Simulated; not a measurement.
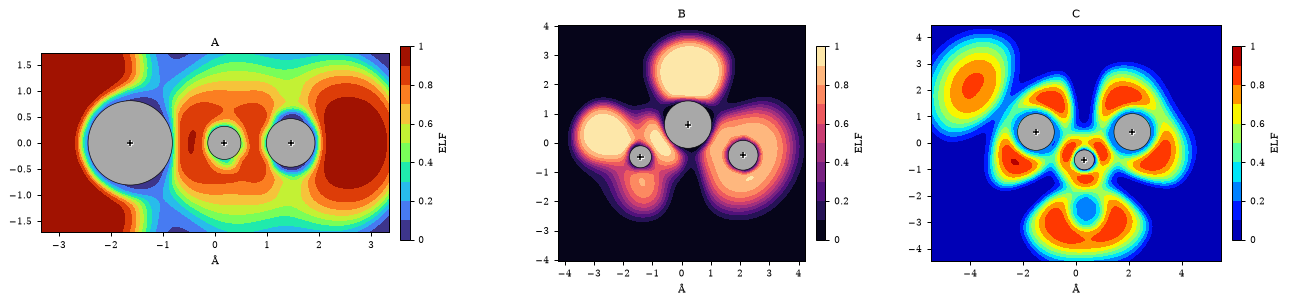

The ELF of 3 systems, each on a plane through atoms (crosses mark nuclei in the plane; grey discs cover the cores).

All numbers below come from isolated molecule in a Gaussian basis; Kohn-Sham density functional theory, functional PBE0.

System 1: CI$_{4}$ (SMILES I[I+][C-](I)I), the plane of atoms I3, C1 and I5. Geometry: B3LYP-D3(BJ)/def2-SVP; core potentials replace the inner electrons of I.

```xyz
5

C     0.9908    0.2408    0.9491
I    -1.6252   -1.9384   -2.6376
I     0.0620    0.2888    2.8338
I     2.0194    1.9821    0.3773
I     0.3100   -1.1118   -0.5258
```

System 2: CH$_{4}$AlClZn, the plane of atoms C1, Al2 and Cl3. Geometry: B3LYP/6-31G*.

```xyz
8

C    -2.1472   -0.2542   -0.7045
Al   -3.3450    1.3038   -0.7700
Cl   -3.5993    2.4140    1.0627
Zn   -1.8240    3.1058   -1.9344
H    -1.8475   -0.5943   -1.7033
H    -1.2419   -0.0744   -0.1148
H    -2.6829   -1.0871   -0.2264
H    -4.5442    1.4627   -1.8040
```

System 3: AlBN (doublet), a plane that holds the molecular axis. Geometry: r2SCAN-D4/def2-SVP.

```
atom   x (Å)   y (Å)    z (Å)
  Al  0.0000  0.0000  -1.6313
   B  0.0000  0.0000   1.4533
   N  0.0000  0.0000   0.1780
```

Which map belongs to which system?

Answer. Panel A is system 3, AlBN: the plane holds Al, B and N. B–N (1.28 Å): the ELF peaks at about 0.85 between the atoms: a polar covalent bond. Panel B is system 2, CH$_{4}$AlClZn: the plane holds C, Al and Cl. C–Al (1.97 Å): the ELF peaks at about 0.95 between the atoms (a polar covalent bond). Panel C is system 1, CI$_{4}$: the plane holds C and I. C–I (2.10 Å): the ELF peaks at about 0.90 between the atoms (a covalent bond).

Cost: 3 timed runs behind this (inputs of 3 to 8 atoms) needed 8.4 to 31 s of wall time each, on 1 to 2 threads of Intel Xeon at 2.5 GHz (Skylake/Cascade Lake). Launch command of the longest: `dft run input.yaml --threads 1 --pin off --max-ram 2610MiB --events-out events.jsonl --progress --plain --runs-dir runs`. The hosts were shared, so the times are rough. The program was a development build.
